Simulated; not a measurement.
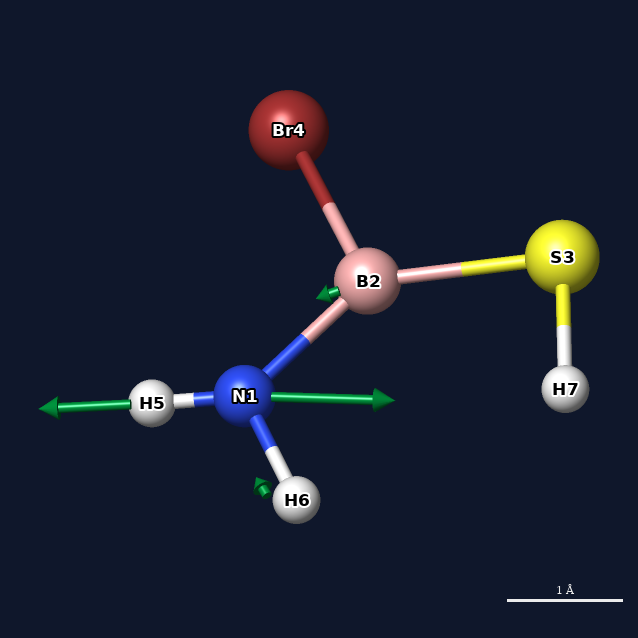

Arrows show the forces on the atoms, 0.05 Å of arrow for 1 eV/Å; forces under a tenth of the largest aren't drawn. Level of theory: PBE-D4/def2-TZVPP.

> On which atom is the force largest, and how large is it?

On N1: 22.04 eV/Å.

> Along which bond is the force strongest?

N1–H5, now 0.820 Å: the forces push its atoms apart, so a first step downhill lengthens it.

List the force components in the frame of the picture (x right, y up, z towards the viewer), in eV/Å.

```
atom      Fx     Fy     Fz
  N1   21.58  −0.66   4.43
  B2   −4.10  −1.41  −0.43
  S3    0.29  −0.85   0.56
 Br4    0.16   0.04   0.22
  H5  −16.19  −0.81  −2.53
  H6   −1.97   3.27  −2.15
  H7    0.22   0.42  −0.10
```

Cost: the PBE-D4/def2-TZVPP run behind this (7 atoms in its input) took 0.95 s of wall time on 4 threads (processor not recorded). The program was a development build.
